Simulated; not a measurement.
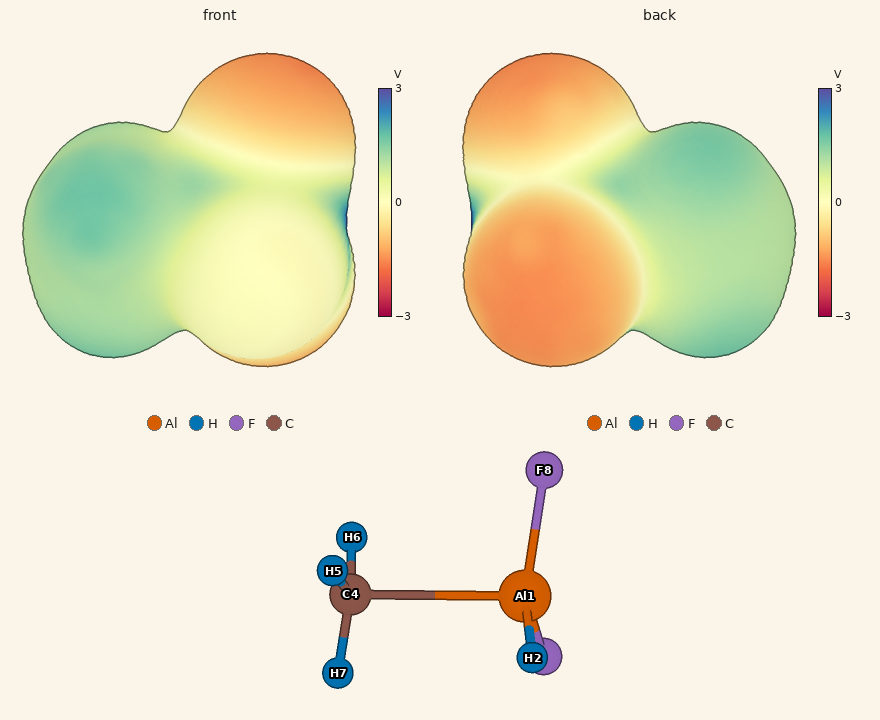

Figure 1: CH4AlF2 (doublet). The electrostatic potential painted on the density surface at 0.002 e/bohr³, seen from the front and from behind; the colour scale runs from red (negative) to blue (positive). The bare structure is drawn below in the same view.

Theory: UKS r2SCAN/cc-pVDZ.

The calculation's input:

```
crystal:
  periodic: [false, false, false]
  atoms:
    - { symbol: Al, position_ang: [-0.139118, -0.0034, 0.392764] }
    - { symbol: H, position_ang: [1.235383, -0.212738, 1.261569] }
    - { symbol: F, position_ang: [1.276651, 0.170845, -0.605554] }
    - { symbol: C, position_ang: [-1.733061, -0.023059, -0.74021] }
    - { symbol: H, position_ang: [-2.356464, -0.904847, -0.506052] }
    - { symbol: H, position_ang: [-2.351252, 0.855031, -0.477194] }
    - { symbol: H, position_ang: [-1.526425, -0.005306, -1.818733] }
    - { symbol: F, position_ang: [-0.728914, 0.123474, 1.992711] }
magnetization:
  spin_polarized: true
  initial_magnetization: 1
basis:
  gaussian: { orbitals: cc-pVDZ }
hamiltonian:
  xc: r2scan
relax:
  f_tol: 0.03
  max_steps: 50
output:
  orbitals: {}
```

Run with:

```sh
dft run input.yaml --threads 4 --pin off --max-ram 5120MiB --backend cpu --events-out ev --progress --plain --runs-dir out
```

The fields are those of the run's last geometry, not of the input's.

### Which sites attract a positive test charge, and which a negative one?

A positive charge is drawn to the negative regions and a negative charge to the positive ones. The most negative region (about −1.5 V) lies over F3 and F8, the most positive (about +2.9 V) over Al1.

Run time: the r2SCAN/cc-pVDZ relaxation behind this (8 atoms in its input) needed 43 s (wall time) on 4 threads of Arm Neoverse V2, with a peak memory of 0.19 GiB. The host was shared, and the program was a development build.
